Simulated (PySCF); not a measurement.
# C6H6NS−: runs on many settings, part 2 of 2

PySCF 2.14.0. Atoms count from 0. Earlier steps stand in the parts before.

### Step 4. NMR shieldings: B97-2/6-31++G**

Job settings and geometry (Å):

```
{"job": {"kind": "nmr", "xc": "B97-2", "basis": "6-31++G**", "pop": true, "scf": {"aux": "def2-qzvpp-jkfit"}}, "charge": -1, "multiplicity": 1}
S     -2.371097     0.043570     1.614340
C     -1.930596    -0.524946    -0.058477
C     -0.500289    -0.169029    -0.097388
C     -0.059978     1.094269    -0.518812
C      1.279740     1.400627    -0.459104
N      2.227160     0.564412    -0.036585
C      1.808110    -0.632796     0.371469
C      0.496149    -1.045868     0.356035
H     -2.526483     0.011191    -0.804710
H     -2.107157    -1.602226    -0.145545
H     -0.776161     1.822869    -0.874130
H      1.639829     2.372269    -0.786151
H      2.593799    -1.300436     0.714518
H      0.226296    -2.034381     0.702373
```

With the program's defaults for keys left out, this is: GIAO B97-2/6-31++G** NMR shielding, non-relativistic, gas phase.

Output:

```text
final grid: 122224 points
cycle   1  E = -685.0453627782  dE =  1.264e+00  |g| = 5.093e-01  |ddm| = 7.805e+00
cycle   2  E = -683.9880780211  dE =  1.057e+00  |g| = 1.450e+00  |ddm| = 1.731e+03
cycle   3  E = -685.1204317197  dE = -1.132e+00  |g| = 2.842e-01  |ddm| = 1.728e+03
cycle   4  E = -685.1439642643  dE = -2.353e-02  |g| = 1.498e-01  |ddm| = 3.368e+00
cycle   5  E = -685.1482926624  dE = -4.328e-03  |g| = 6.776e-02  |ddm| = 1.685e+00
cycle   6  E = -685.1494536528  dE = -1.161e-03  |g| = 1.843e-02  |ddm| = 7.022e-01
cycle   7  E = -685.1495513379  dE = -9.769e-05  |g| = 3.992e-03  |ddm| = 3.614e-01
cycle   8  E = -685.1495556120  dE = -4.274e-06  |g| = 1.869e-03  |ddm| = 1.430e-01
cycle   9  E = -685.1495564635  dE = -8.515e-07  |g| = 3.065e-04  |ddm| = 2.381e-02
cycle  10  E = -685.1495564793  dE = -1.583e-08  |g| = 2.112e-04  |ddm| = 1.025e-02
cycle  11  E = -685.1495564905  dE = -1.117e-08  |g| = 3.752e-05  |ddm| = 2.004e-03
cycle  12  E = -685.1495564909  dE = -4.165e-10  |g| = 6.687e-06  |ddm| = 8.745e-04
converged SCF energy = -685.1495564909

GIAO shielding tensors (ppm)
atom      isotropic    diamagn.    paramagn.     s11        s22        s33       span
  0 S      318.030    1053.680    -735.650    -73.209    297.497    729.802    803.011
  1 C      154.919     249.287     -94.369    142.207    149.918    172.631     30.424
  2 C       46.262     272.360    -226.099    -29.478    -15.918    184.181    213.659
  3 C       84.199     264.305    -180.106     -4.955     88.511    169.043    173.998
  4 C       56.383     261.647    -205.264    -38.272     60.670    146.750    185.023
  5 N       -7.628     337.706    -345.334   -228.907    -88.862    294.885    523.792
  6 C       56.384     261.651    -205.267    -38.295     60.701    146.747    185.042
  7 C       84.180     264.295    -180.115     -4.995     88.498    169.039    174.034
  8 H       27.823      30.309      -2.486     24.211     25.798     33.459      9.248
  9 H       27.820      30.310      -2.490     24.205     25.797     33.457      9.252
 10 H       25.088      27.919      -2.832     22.772     22.927     29.564      6.793
 11 H       24.073      32.004      -7.931     20.721     23.714     27.783      7.062
 12 H       24.073      32.004      -7.932     20.724     23.710     27.784      7.061
 13 H       25.088      27.926      -2.838     22.771     22.925     29.566      6.796
```

Run time: 27 s. Hardware: 1 thread of AMD EPYC 7B13, shared host; peak memory 0.77 GiB.

In short: δ C2 151.4, C4 141.3, C3 113.5, C1 42.8, H11 7.90, H10 6.89 ppm (means over like atoms).

### Step 5. Nuclear shieldings: PBE/6-311+G(2d,p)

Settings changed since step 4:

```diff
@@ -1,2 +1,2 @@
-{"job": {"kind": "nmr", "xc": "B97-2", "basis": "6-31++G**", "pop": true, "scf": {"aux": "def2-qzvpp-jkfit"}}, "charge": -1, "multiplicity": 1}
+{"job": {"kind": "nmr", "xc": "PBE", "basis": "6-311+G(2d,p)", "pop": false}, "charge": -1, "multiplicity": 1}
 S     -2.371097     0.043570     1.614340
```

With the program's defaults for keys left out, this is: GIAO PBE/6-311+G(2d,p) NMR shielding, non-relativistic, gas phase.

Output:

```text
coarse grid: 12928 points
cycle   1  E = -684.6537458500  dE =  1.032e+00  |g| = 6.365e-01  |ddm| = 5.068e+00
cycle   2  E = -681.5401435018  dE =  3.114e+00  |g| = 2.021e+00  |ddm| = 1.016e+03
cycle   3  E = -684.6469213471  dE = -3.107e+00  |g| = 6.492e-01  |ddm| = 1.008e+03
cycle   4  E = -684.7847259579  dE = -1.378e-01  |g| = 2.082e-01  |ddm| = 1.186e+01
cycle   5  E = -684.7834978066  dE =  1.228e-03  |g| = 2.394e-01  |ddm| = 2.849e+00
cycle   6  E = -684.7968095942  dE = -1.331e-02  |g| = 6.998e-02  |ddm| = 1.201e+00
cycle   7  E = -684.7981577511  dE = -1.348e-03  |g| = 1.748e-02  |ddm| = 7.749e-01
cycle   8  E = -684.7982131993  dE = -5.545e-05  |g| = 1.018e-02  |ddm| = 1.534e-01
cycle   9  E = -684.7982379292  dE = -2.473e-05  |g| = 1.775e-03  |ddm| = 5.238e-02
cycle  10  E = -684.7982385730  dE = -6.438e-07  |g| = 7.718e-04  |ddm| = 1.371e-02
final grid: 122224 points
cycle  11  E = -684.7872611991  dE = -4.820e-05  |g| = 1.611e-02  |ddm| = 5.354e-01
cycle  12  E = -684.7868728430  dE =  3.884e-04  |g| = 3.705e-02  |ddm| = 3.929e-01
cycle  13  E = -684.7873058173  dE = -4.330e-04  |g| = 7.563e-03  |ddm| = 3.568e-01
cycle  14  E = -684.7873265438  dE = -2.073e-05  |g| = 2.348e-03  |ddm| = 6.137e-02
cycle  15  E = -684.7873280237  dE = -1.480e-06  |g| = 8.293e-04  |ddm| = 1.980e-02
cycle  16  E = -684.7873282015  dE = -1.778e-07  |g| = 1.286e-04  |ddm| = 7.892e-03
cycle  17  E = -684.7873282049  dE = -3.381e-09  |g| = 5.453e-05  |ddm| = 1.542e-03
cycle  18  E = -684.7873282057  dE = -7.960e-10  |g| = 2.211e-05  |ddm| = 3.340e-04
converged SCF energy = -684.7873282057

GIAO shielding tensors (ppm)
atom      isotropic    diamagn.    paramagn.     s11        s22        s33       span
  0 S      122.217    1058.389    -936.172   -515.592    236.011    646.231   1161.822
  1 C      137.001     243.474    -106.473    122.537    133.343    155.124     32.587
  2 C       29.502     244.231    -214.729    -52.655    -30.207    171.367    224.022
  3 C       64.091     264.041    -199.950    -32.580     72.781    152.072    184.651
  4 C       36.581     257.324    -220.743    -62.335     43.732    128.347    190.682
  5 N      -39.148     326.940    -366.088   -269.782   -124.512    276.848    546.630
  6 C       36.584     257.339    -220.755    -62.359     43.768    128.342    190.701
  7 C       64.069     264.043    -199.975    -32.628     72.772    152.062    184.690
  8 H       27.387      30.029      -2.642     23.708     25.923     32.531      8.822
  9 H       27.384      30.029      -2.645     23.701     25.922     32.529      8.828
 10 H       25.093      32.445      -7.352     22.081     23.712     29.487      7.406
 11 H       24.030      31.325      -7.295     20.998     23.196     27.896      6.899
 12 H       24.030      31.326      -7.296     21.000     23.191     27.898      6.898
 13 H       25.093      32.445      -7.352     22.080     23.711     29.489      7.409
```

Wall time 60 s (1 thread of AMD EPYC 7B13, shared host); peak memory 0.77 GiB.

Key values: δ C2 155.6, C4 148.5, C3 121.0, C1 48.1, H11 7.89, H10 6.82 ppm (means over like atoms).

### Step 6. Ultraviolet spectrum: wB97X-D/cc-pVDZ

Settings changed since step 5:

```diff
@@ -1,2 +1,2 @@
-{"job": {"kind": "nmr", "xc": "PBE", "basis": "6-311+G(2d,p)", "pop": false}, "charge": -1, "multiplicity": 1}
+{"job": {"kind": "uv", "xc": "wB97X-D", "basis": "cc-pVDZ", "nstates": 3, "ntriplets": 2, "tda": false, "scf": {"conv": 1e-11}}, "charge": -1, "multiplicity": 1}
 S     -2.371097     0.043570     1.614340
```

Level: TDDFT wB97X-D/cc-pVDZ, vertical, gas phase, core orbitals frozen in the response.

Output:

```text
final grid: 122224 points
cycle   1  E = -685.0262577261  dE =  1.621e+00  |g| = 5.291e-01  |ddm| = 7.267e+00
cycle   2  E = -685.0758254121  dE = -4.957e-02  |g| = 4.284e-01  |ddm| = 2.443e+00
cycle   3  E = -685.1236293685  dE = -4.780e-02  |g| = 6.743e-02  |ddm| = 9.602e-01
cycle   4  E = -685.1244822416  dE = -8.529e-04  |g| = 4.039e-02  |ddm| = 1.768e-01
cycle   5  E = -685.1248898722  dE = -4.076e-04  |g| = 9.410e-03  |ddm| = 7.182e-02
cycle   6  E = -685.1249158807  dE = -2.601e-05  |g| = 2.179e-03  |ddm| = 2.283e-02
cycle   7  E = -685.1249181322  dE = -2.251e-06  |g| = 6.600e-04  |ddm| = 7.395e-03
cycle   8  E = -685.1249183824  dE = -2.502e-07  |g| = 1.818e-04  |ddm| = 2.459e-03
cycle   9  E = -685.1249184083  dE = -2.586e-08  |g| = 8.007e-05  |ddm| = 7.710e-04
cycle  10  E = -685.1249184119  dE = -3.658e-09  |g| = 1.806e-05  |ddm| = 2.633e-04
cycle  11  E = -685.1249184123  dE = -4.161e-10  |g| = 6.992e-06  |ddm| = 8.396e-05
cycle  12  E = -685.1249184124  dE = -5.230e-11  |g| = 1.799e-06  |ddm| = 3.312e-05
cycle  13  E = -685.1249184124  dE = -1.319e-11  |g| = 7.991e-07  |ddm| = 1.115e-05
cycle  14  E = -685.1249184124  dE =  2.274e-12  |g| = 4.396e-07  |ddm| = 2.827e-06
converged SCF energy = -685.1249184124

Static polarisability (au): isotropic 88.957, principal 58.239 85.008 123.623

Singlet excitations
state   eV       nm        f      main configurations
  1   3.2296    383.9   0.00026   H-1->L 0.98
  2   3.2503    381.5   0.07318   H->L 0.89
  3   3.5536    348.9   0.00238   H->L+1 0.99

Triplet excitations (Tamm-Dancoff, eV): 2.6514 3.0315
```

It took 19 s on 1 thread of AMD EPYC 7B13, shared host; peak memory 0.76 GiB.

In short: HOMO -1.59 eV, LUMO 5.51 eV; lowest singlet 3.23 eV.

### Step 7. Comparing the runs: NMR shifts

Shifts (ppm) of some atoms, chosen among heavy atoms and hydrogens apart, means over like atoms, with basis size and wall time:

| run | C2 | C4 | C3 | C1 | H10 | H8 | N5 | functions | time |
| --- | --- | --- | --- | --- | --- | --- | --- | --- | --- |
| PBE0/pcSseg-1 | 163.4 | 152.1 | 123.8 | 44.8 | 6.47 | 4.02 | 315.4 | 173 | 22 s |
| B97-2/6-31++G** | 151.4 | 141.3 | 113.5 | 42.8 | 6.89 | 4.15 | 278.7 | 184 | 27 s |
| PBE/6-311+G(2d,p) | 155.6 | 148.5 | 121.0 | 48.1 | 6.82 | 4.53 | 302.0 | 260 | 60 s |

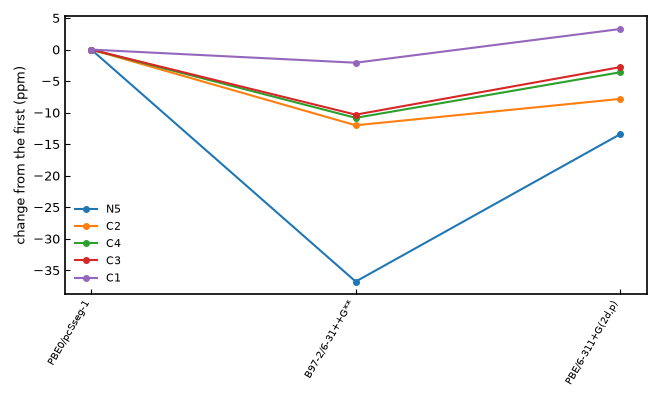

How five of the tabulated atoms move from run to run.

### Step 8. Run by run: electronic excitations

Excitations and ground-state properties, with basis size and wall time:

| run | lowest singlet (eV) | brightest (eV) | f | gap (eV) | α (Å³) | functions | time |
| --- | --- | --- | --- | --- | --- | --- | --- |
| PBE0/def2-SVPD | 2.81 | 3.42 | 0.099 | 3.79 | 18.34 | 215 | 25 s |
| wB97X-D/cc-pVDZ | 3.23 | 3.25 | 0.073 | 7.10 | 13.18 | 146 | 19 s |

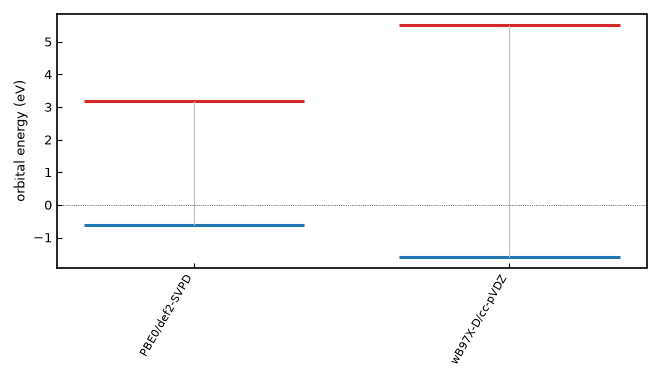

HOMO (blue) and LUMO (red) run by run.

### Step 9. Summary of results

This closing draws on all 2 parts.

| quantity | value |
| --- | --- |
| 13C shifts against TMS (PBE0/pcSseg-1, means over atoms taken as alike) | 163.4, 152.1, 123.8, 44.8 ppm |
| 1H shifts against TMS (PBE0/pcSseg-1, means over atoms taken as alike) | 7.79, 6.47, 4.02 ppm |
| 33S shifts against CS2 (PBE0/pcSseg-1) | 272 ppm |
| 15N shifts against NH3 (PBE0/pcSseg-1) | 315.4 ppm |
| lowest singlet (PBE0/def2-SVPD) | 2.81 eV (442 nm), f = 0.001 |
| brightest single state of those computed | state 4, 3.42 eV, f = 0.099 |
| lowest triplet | 2.38 eV |
| range of the shift of N5 | 278.7 to 315.4 ppm |
| range of the lowest singlet | 2.81 to 3.23 eV |

Single values in the summary come from the first sound run of each kind (PBE0/pcSseg-1; PBE0/def2-SVPD), which need not be the best level. At PBE0/pcSseg-1: The largest span, 995 ppm, is at S0, where the paramagnetic term is -824 ppm. NICS(1)zz of -18 ppm above the planar ring from C2 marks a diatropic (aromatic) ring current. The first singlet state (HOMO−1→LUMO 1.00) lies at 2.81 eV and is weak; of the 6 states computed, the strongest absorption comes from state 4 at 3.42 eV. State 2 absorbs in the visible (435 nm). The lowest triplet lies 0.43 eV below the lowest singlet (triplets in Tamm-Dancoff, singlets in full TDDFT). The lowest singlet lies above −ε(HOMO); no detachment energy was computed, so the anion's states may not be bound. Among the atoms with a shift in every run: Across the 3 runs the shift of N5 moves most, between 278.7 (B97-2/6-31++G**) and 315.4 ppm (PBE0/pcSseg-1). The lowest singlet runs from 2.81 eV (PBE0/def2-SVPD) to 3.23 eV (wB97X-D/cc-pVDZ), while the orbital gap spans 3.79 to 7.10 eV. The lowest state need not be the same one in every run. The runs solved for a few states only, so the brightest column depends on that window. At PBE/6-311+G(2d,p) the HOMO lies above zero (+0.30 eV), as often for anions in the gas phase: self-interaction error lifts it, or the electron is held by the finite basis alone; counter-ions and solvent are missing.
